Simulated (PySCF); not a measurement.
```xyz
11
charge 0, multiplicity 1
C    -1.0590    0.8380   -0.2763
C    -0.6971   -0.3027    0.4355
C     0.1477   -1.3358   -0.0577
Al    1.1757    0.5071   -0.2387
H    -1.1313    0.8136   -1.3694
H    -1.5775    1.6541    0.2300
H    -0.7982   -0.2419    1.5284
H     0.4281   -2.1422    0.6230
H     0.0598   -1.6219   -1.1129
H     1.9349    1.0880    1.0237
H     1.5550    0.7178   -1.7613
```

Describe the molecule in this file.

It has 11 atoms: 3 carbon, 7 hydrogen and 1 aluminium (C₃H₇Al).

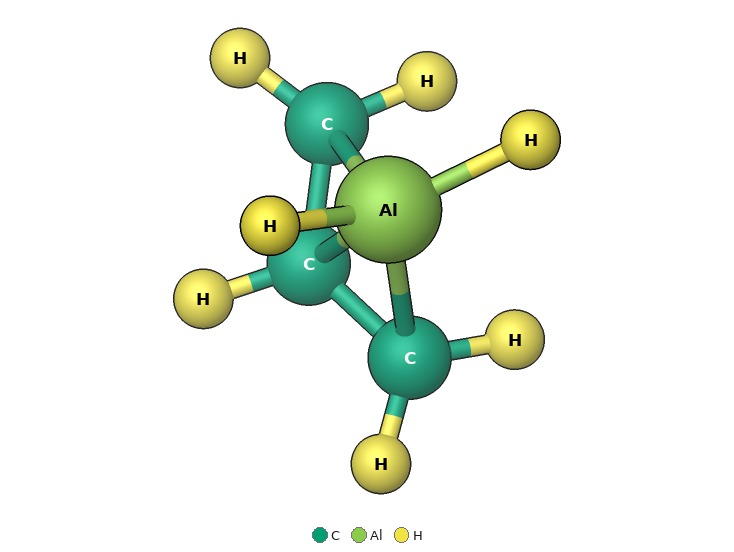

The picture comes from a calculation with PySCF.

Run time: the PySCF run behind this (11 atoms in its input) took 5.3 min of wall time on one thread of Arm Neoverse N1, with a peak memory of 2.9 GiB. The host was shared with other jobs, which can slow a run.
